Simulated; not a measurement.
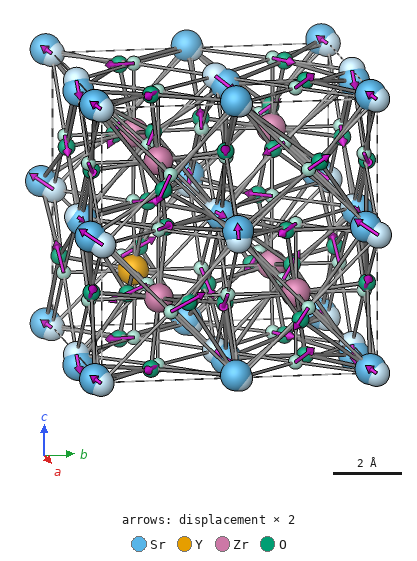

A relaxation of a defect cell of composition Sr8YZr6O24. The starting structure is drawn faded, the final one solid; purple arrows show the displacements, magnified 2 times.

The picture is a ball-and-stick view of the cell of the calculation, seen slightly off an axis.

All numbers below come from an electronic-structure code, DFT, PBEsol, PAW, plane waves. Settings: plane-wave cutoff 420 eV; k-point mesh 1 × 1 × 1; mesh shifted by (0.25, 0.25, 0.25); collinear spin; atoms relaxed in a fixed cell; force threshold 0.03 eV/Å; at most 80 steps.

Question: Which element moves most?

Answer: Oxygen: up to 0.65 Å, against 0.45 Å for strontium.

Question: Describe the change and its energy.

Answer: An O atom moves most: 0.65 Å roughly along [0 −3 −1]. Largest moves by element: O 0.65 Å, Sr 0.45 Å, Y 0.06 Å, Zr 0.05 Å. The cell stays as it was. Among the contacts that change: O–Sr 2.870 → 3.848 Å, O–Sr 2.923 → 3.839 Å, O–Sr 2.893 → 3.777 Å, O–Sr 2.979 → 3.750 Å. Near contacts open: O–Sr (2.87 → 3.85 Å), O–Sr (2.89 → 3.78 Å), O–Sr (2.92 → 3.84 Å). Among the angles between lasting bonds that change: Y–O–Zr 179.1° → 146.3°, Y–O–Zr 179.3° → 147.2°, Y–O–Zr 179.5° → 148.8°. Over 16 accepted moves (17 points after the start) the energy falls by 4.258 eV per cell of the calculation. Largest force component: 4.7 eV/Å at the start, 0.01 eV/Å at the end. The line search rejected the trial step at point 16 of the run, counted from 0. Cost: 2.4 min on 8 threads of Intel(R) Xeon(R) Platinum 8259CL CPU @ 2.50GHz, peak memory 1.7 GiB.

Limits of the set-up: the periodic images lie only 8.3 Å apart, so the values are limited by the cell's size.
